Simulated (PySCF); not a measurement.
Consider C4H12Al2S.

```xyz
19

Al   -1.0415   -1.4649    0.1197
C    -2.3448   -2.7996   -0.4573
C    -1.1112   -0.6701    1.9061
S     0.5268   -0.9826   -1.3462
Al    1.3029    0.9881   -0.7662
C     0.2805    2.2457    0.3302
C     3.0635    1.4175   -1.4937
H    -2.9913   -3.1497    0.3629
H    -1.8479   -3.6773   -0.9021
H    -2.9992   -2.3829   -1.2424
H    -1.9735    0.0141    1.9942
H    -0.2140   -0.1042    2.1972
H    -1.2716   -1.4652    2.6548
H     0.3380    3.2554   -0.1118
H    -0.7819    1.9873    0.4523
H     0.7165    2.3252    1.3416
H     3.3979    2.4394   -1.2553
H     3.8201    0.7133   -1.1083
H     3.0679    1.3039   -2.5910
```

Geometry: PBE0-D3(BJ)/def2-SVP.

Computed with PySCF, B3LYP/def2-SVPD, SCF density, gas phase.

Question: Predict the electron density and electron localisation function between the atoms.

Answer: C–Al (1.96 Å): the density is about 0.72 e/Å³ at the midpoint; the ELF peaks at about 0.95 between the atoms, as expected for a shared but strongly polarised pair.
Al–S (2.20 Å): ρ at the midpoint is about 0.64 e/Å³; the ELF peaks at about 0.90 in the valence shell of S, 1.0 Å from its nucleus, and is about 0.90 at the midpoint.
C–H (1.10 Å): ρ is about 1.8 e/Å³ halfway; the ELF climbs to about 1 towards the hydrogen, as it does in any bond to H: a covalent bond by its length.

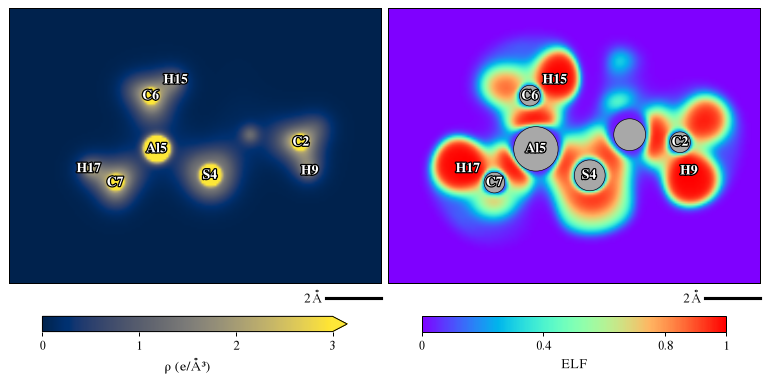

Computed electron density and electron localisation function on the plane of atoms Al5, C7 and H17, in this order. Grey discs cover the atomic cores in the ELF map. 

The TDDFT B3LYP/def2-SVPD run behind this (19 atoms in its input) took 70 s (wall time) on one thread of Arm Neoverse V1, with a peak memory of 1 GiB. The host was shared, so the time is rough.
